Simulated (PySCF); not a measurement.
## Electronic structure of CH$_{10}$N$_{2}$OSi$_{2}$ in real space

```xyz
16

Si   -0.6560    0.2789   -0.2446
N     0.6511   -0.5859   -0.9715
Si    2.2790   -0.6085   -0.3630
C    -1.7272   -0.7247    0.9127
N     0.0823    1.5139    0.7029
O    -1.5601    0.7847   -1.5576
H     0.4806   -1.0298   -1.8680
H     3.0351   -1.6326   -1.1502
H     2.3237   -0.9859    1.0827
H     3.0076    0.6934   -0.5077
H    -2.5659   -0.1383    1.3225
H    -1.1355   -1.1060    1.7593
H    -2.1526   -1.5913    0.3833
H    -0.2732    1.7861    1.6104
H     0.6404    2.2465    0.2797
H    -2.4354    1.1250   -1.3539
```

Geometry: PBE0-D3(BJ)/def2-SVP.

All numbers below come from PBE0/pcSseg-1, SCF density, gas phase, non-relativistic in PySCF 2.14.0.

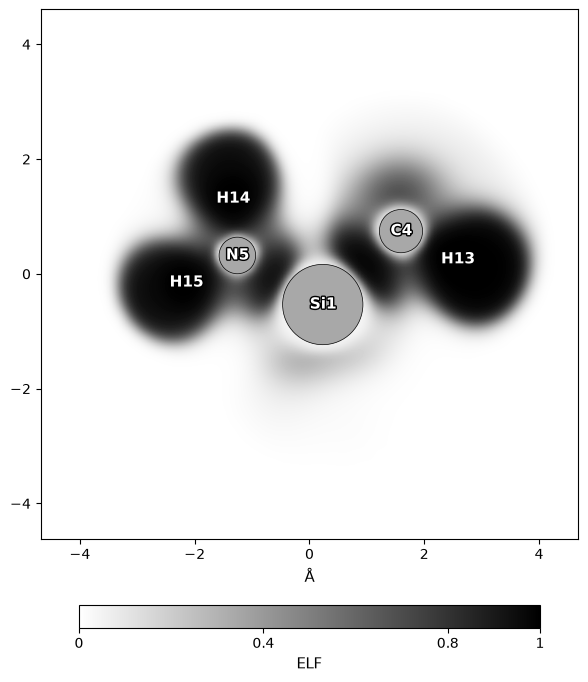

Figure 1. Electron localisation function on the plane of atoms Si1, C4 and H13. Grey discs cover the atomic cores.

### Read the bonding off the picture.

The section cuts through Si, C, N and H sites.
Si–N (1.72 Å): the ELF peaks at about 0.90 between the atoms: a polar covalent bond.
C–Si (1.87 Å): the ELF peaks at about 0.95 between the atoms: a covalent bond.
N–H (1.01 Å): the ELF climbs to about 1 towards the hydrogen, as it does in any bond to H (a covalent bond by its length).
C–H (1.10 Å): the ELF climbs to about 1 towards the hydrogen (an ordinary covalent bond to hydrogen).

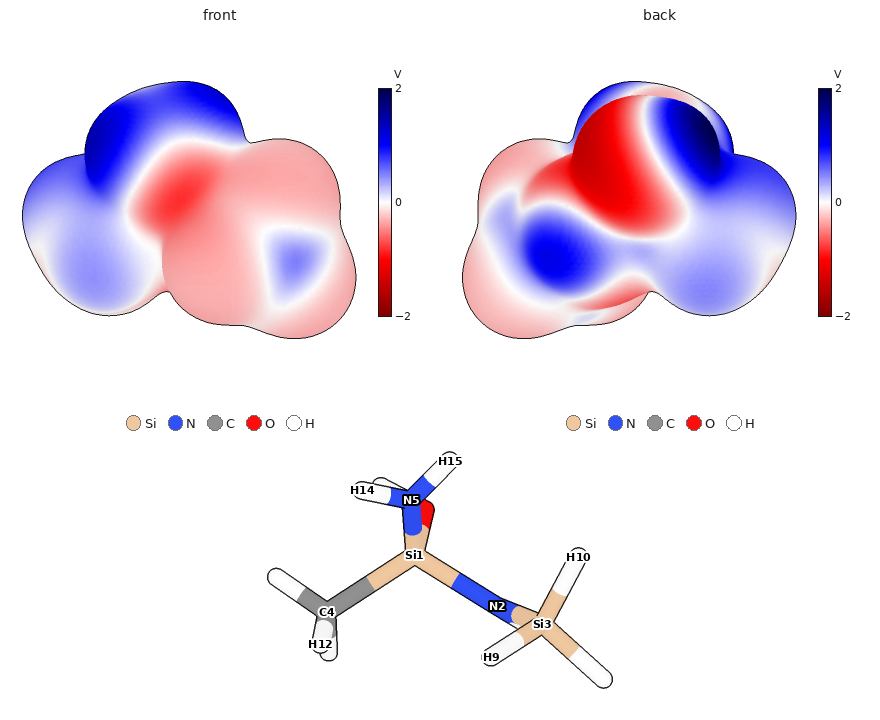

Figure 2. The electrostatic potential painted on the density surface at 0.001 e/bohr³, seen from the front and from behind; red is negative and blue positive. The bare structure is drawn below in the same view.

### Describe the electrostatic potential map.

The most negative region (about −1.4 V) lies over O6, the most positive (about +1.9 V) over H16. O6 is a likely acceptor of a hydrogen bond.

### What dipole moment does the calculation give?

Its dipole moment is 2.35 D.

Time and hardware: the PBE0/pcSseg-1 NMR shielding run behind this (16 atoms in its input) needed 24 s of wall time on one thread of Intel Xeon Platinum 8488C, with a peak memory of 0.89 GiB. The host was shared with other jobs, which can slow a run.
